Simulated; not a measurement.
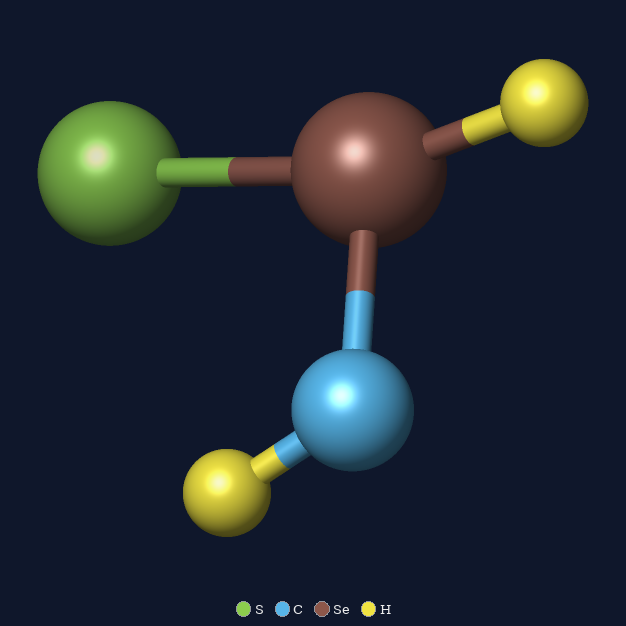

Starting geometry of the run.

Input file:

```yaml
crystal:
  periodic: [false, false, false]
  atoms:
    - {symbol: S, position_ang: [0.808548, 2.088258, 2.248396]}
    - {symbol: C, position_ang: [-0.367729, -0.306218, 0.365526]}
    - {symbol: Se, position_ang: [0.796688, 1.152491, 0.202253]}
    - {symbol: H, position_ang: [-0.767857, -0.335667, 1.380617]}
    - {symbol: H, position_ang: [1.119499, 0.885900, -1.207031]}
basis:
  gaussian: {orbitals: def2-SVP}
hamiltonian: {xc: pbe, dispersion: d4}
relax: {f_tol: 0.03, max_steps: 250}
```

Command:

```sh
dft run in.yaml --threads 2 --pin off --events-out ev --progress --plain --max-ram 4352MiB
```

Output (its end):

```
mean field -77222.15094253 eV, -2837.8617040841 hartree, gradient 1.5e-5 eV, S^2 0.000000; 1 other end points of the search recorded, 0 dependent functions left out
the calculation of the forces begins
reference -77222.15096406 eV, -2837.8617048753 hartree; 29, 29 occupied and 45, 45 virtual orbitals, 825 factors
Total energy: -77222.26508737 eV, -2837.8658988294 hartree
Atom 0 at     1.228817     2.449649     1.860384 Å, force     0.000575     0.001104    -0.000322 eV/Å
Atom 1 at    -0.448528    -0.450072     0.242477 Å, force    -0.001316    -0.002117    -0.001096 eV/Å
Atom 2 at     0.568298     0.976602     0.506777 Å, force     0.003415     0.001541    -0.002123 eV/Å
Atom 3 at    -0.969294    -0.667883     1.212596 Å, force    -0.001296    -0.000935     0.000513 eV/Å
Atom 4 at     1.209857     1.176469    -0.832473 Å, force    -0.001377     0.000407     0.003028 eV/Å
Dipole moment:     0.035168    -0.036235    -0.175474 e Å
```

Cost: the run behind this (5 atoms in its input) needed 20 s on 2 threads of Arm Neoverse N1. The host was shared, and the program was a development build.
